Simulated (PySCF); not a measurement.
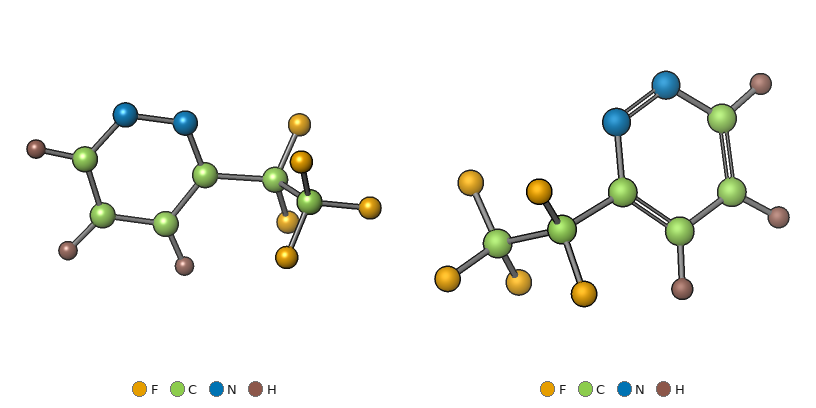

Both panels show the same species.

Count the atoms of each element.

Answer. C₆H₃F₅N₂, 16 atoms: 6 carbon, 3 hydrogen, 5 fluorine and 2 nitrogen.

What is its SMILES?

Answer. FC(F)(F)C(F)(F)c1cccnn1

Give the symmetry (Schoenflies symbol).

Answer. C1.

Count the bonded pairs by element.

Answer. 5 C–F, 5 C–C, 3 C–H, 2 C–N, 1 N–N.

More results for the same structure follow; atom numbers are the same in all pictures, views and colours differ. The geometry was computed by an optimisation with PBE0-D3(BJ)/def2-SVP. No frequency run is at hand to confirm it as a minimum.

Shape

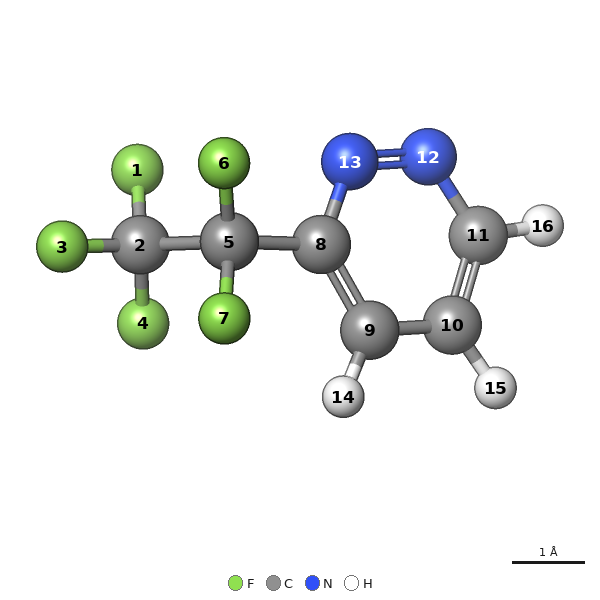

No frequency run is at hand to confirm it as a minimum.

Give these bond angles: F1–C2–F3, F1–C2–F4, C2–C5–F7, C2–C5–C8, F3–C2–C5, C5–C8–C9, F6–C5–C8, C8–C9–C10, C8–N13–N12, C9–C8–N13, C9–C10–H15, C10–C11–N12.

| angle | degrees |
| --- | --- |
| F1–C2–F3 | 109.1 |
| F1–C2–F4 | 108.8 |
| C2–C5–F7 | 106.5 |
| C2–C5–C8 | 112.7 |
| F3–C2–C5 | 110.2 |
| C5–C8–C9 | 120.8 |
| F6–C5–C8 | 111.4 |
| C8–C9–C10 | 116.1 |
| C8–N13–N12 | 120.0 |
| C9–C8–N13 | 123.9 |
| C9–C10–H15 | 121.9 |
| C10–C11–N12 | 123.4 |

Bond orders

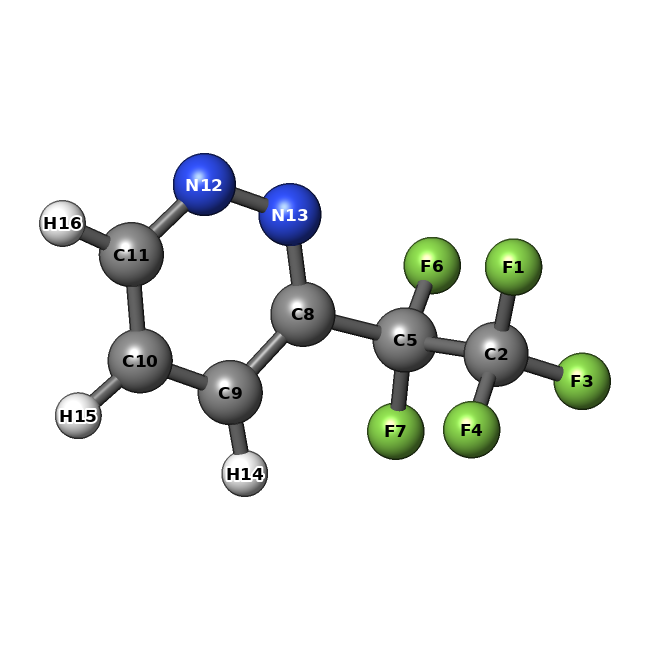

Every bond is drawn as one stick. No frequency run is at hand to confirm it as a minimum. Method: PBE0/pcSseg-1 in methanol (IEF-PCM) (PySCF 2.14.0).

List the Mayer bond orders of F1–C2, C2–F3, C2–F4, C2–C5, C5–F6, C5–F7, C5–C8, C8–C9, C8–N13, C9–C10, C10–C11, C11–N12, N12–N13 (bonds between heavy atoms, one of each equivalent set).

| bond | Mayer order | length (Å) |
| --- | --- | --- |
| F1–C2 | 1.03 | 1.322 |
| C2–F3 | 1.02 | 1.323 |
| C2–F4 | 1.01 | 1.333 |
| C2–C5 | 0.91 | 1.544 |
| C5–F6 | 0.98 | 1.335 |
| C5–F7 | 0.95 | 1.351 |
| C5–C8 | 0.95 | 1.513 |
| C8–C9 | 1.28 | 1.396 |
| C8–N13 | 1.49 | 1.327 |
| C9–C10 | 1.46 | 1.383 |
| C10–C11 | 1.35 | 1.396 |
| C11–N12 | 1.48 | 1.330 |
| N12–N13 | 1.33 | 1.312 |

Ring current

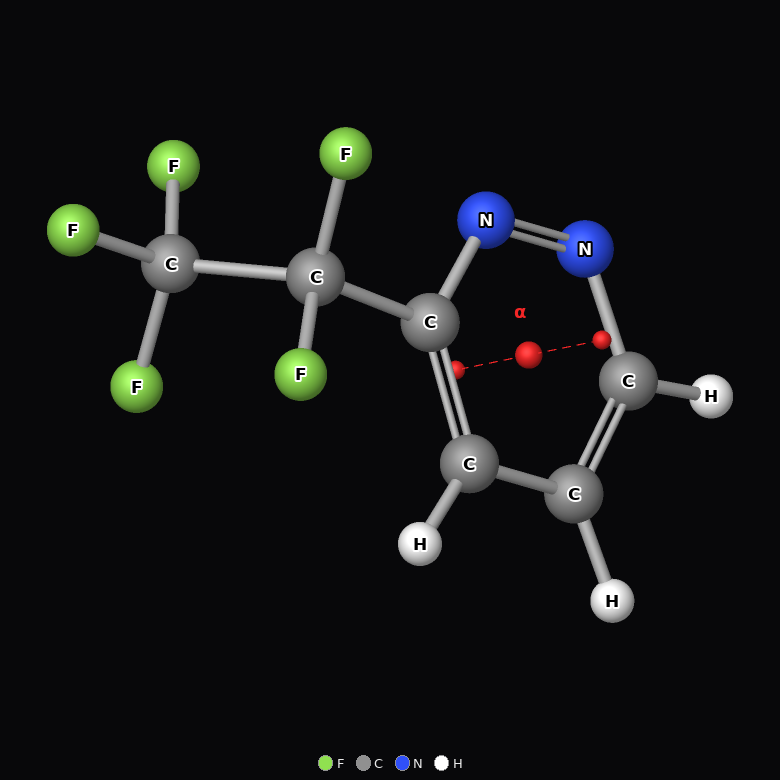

The small points mark where nucleus-independent chemical shifts (NICS) were computed: at the centre of each lettered ring and 1 Å above and below it. No frequency run is at hand to confirm it as a minimum. Method: GIAO PBE0/pcSseg-1 NMR shielding, non-relativistic, IEF-PCM water (PySCF 2.14.0).

Give NICS(0), NICS(1) and the out-of-plane component NICS(1)zz for each ring (means of the two sides).

```csv
ring,members,NICS(0),NICS(1),NICS(1)zz
α,C4N2,−6.0,−11.6,−28.4
```

Values in ppm.

What do the values say about the ring currents?

Answer. Ring α: diatropic, as in an aromatic ring. NICS is one index among several.

NMR shielding

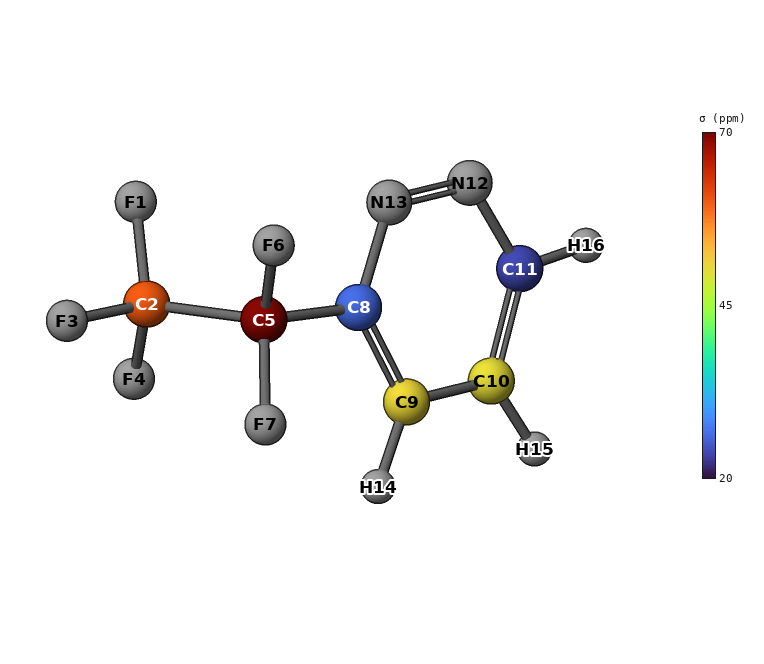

Atoms are coloured by their isotropic NMR shieldings (C only, the others grey). No frequency run is at hand to confirm it as a minimum. Method: GIAO PBE0/pcSseg-1 NMR shielding, non-relativistic, IEF-PCM water (PySCF 2.14.0).

List the isotropic NMR shieldings of the C atoms.

```json
{"atom": "C2", "σ (ppm)": "59.9"}
{"atom": "C5", "σ (ppm)": "69.1"}
{"atom": "C8", "σ (ppm)": "26.3"}
{"atom": "C9", "σ (ppm)": "50.8"}
{"atom": "C10", "σ (ppm)": "50.1"}
{"atom": "C11", "σ (ppm)": "23.9"}
```

Wall-clock times with 16 atoms in the input: PBE0/pcSseg-1 NMR shielding (2 runs), 51 to 56 s each; PBE0-D3(BJ)/def2-SVP geometry optimisation, 6.6 min. They ran on one thread of Arm Neoverse V1. The times give a sense of scale, and aren't a controlled comparison. The hosts were shared with other jobs.
